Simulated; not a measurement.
# Formation energy of Mn_Al in AlN

Mn on an Al site (Mn_Al) in AlN (F4̄3m), in a supercell of 54 atoms. The energies are r²SCAN results of an electronic-structure code. Formation energies are given with chemical potentials of the pure elements. For Al that is the Al-rich limit. Other conditions shift all charge states alike, by an amount that depends on the compounds of Mn too. The solid line is the lowest formation energy, dotted lines continue each charge state, and the slope is the charge.

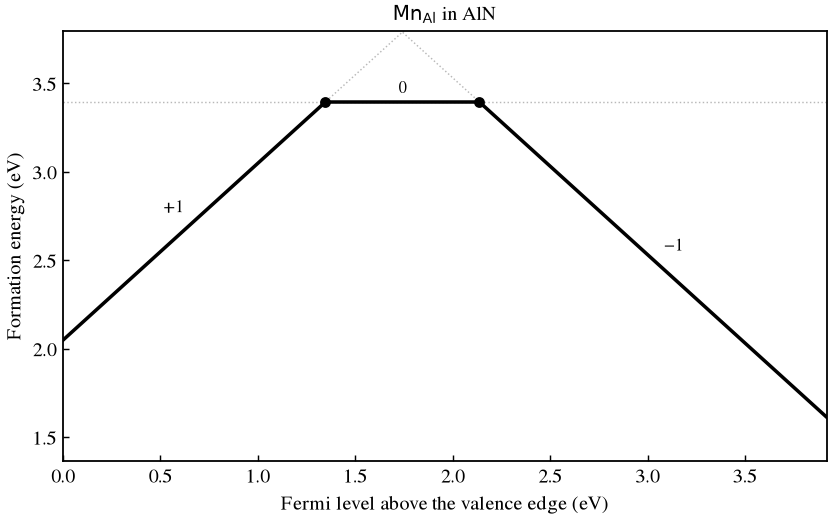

From the valence edge to the conduction edge the lowest charge state goes +1 → 0 → −1. The transition levels are ε(+1/0) = 1.35 eV and ε(0/−1) = 2.14 eV, counted from the valence edge.

Charge states from +1 to −2 were run. In charge state −2 carriers would sit in a band of the host, so it is left out. Charged states carry corrections for the periodic images and the potential's zero, of up to 0.45 eV. The gap is 3.92 eV in r²SCAN, as a rule still less than the measured one. The chemical potential of Mn is that of the pure element; where a compound with the host's elements holds it more firmly, the true limit is lower, which raises all these energies alike and leaves the levels alone. Whether AlN takes this structure at room conditions isn't tested here.

Unless a measurement is named, the values are calculated.

Wall times in the study that this comes from, which may hold more runs than are used here, all on 4 threads of Arm Neoverse V1, shared host:

| run | level | formula | atoms | charge | k-mesh | cutoff | runs | wall time |
| --- | --- | --- | --- | --- | --- | --- | --- | --- |
| relaxation of atoms | r2SCAN | MnAl26N27 | 54 | -2 to 0 | 1×1×1 | 500 eV | 2 | 55 s to 1.8 min each |
| relaxation of atoms | r2SCAN, spin-polarised | MnAl26N27 | 54 | -2 to +1 | 1×1×1 | 500 eV | 9 | 1.7 to 7.7 min each |
| relaxation of atoms and bands | r2SCAN | AlN | 2 | 0 | 3×3×3 | 500 eV | 1 | 2.2 s |
| SCF, from a saved state | r2SCAN | MnAl26N27 | 54 | -2 to 0 | 2×2×2 | 500 eV | 10 | 44 to 58 s each |
| SCF and fields at the nuclei, from a saved state | r2SCAN, spin-polarised | MnAl26N27 | 54 | -2 to +1 | 2×2×2 | 500 eV | 9 | 1.9 to 15 min each |
| SCF and bands | r2SCAN | AlN | 2 | 0 | 6×6×6 | 500 eV | 1 | 1.8 s |
| place-levels (post-processing) | r2SCAN | MnAl26N27 | 54 | 0 | – | – | 1 | 1.3 s |

Each time is that of one step. Some steps read the files of earlier runs, which need not all be listed here.
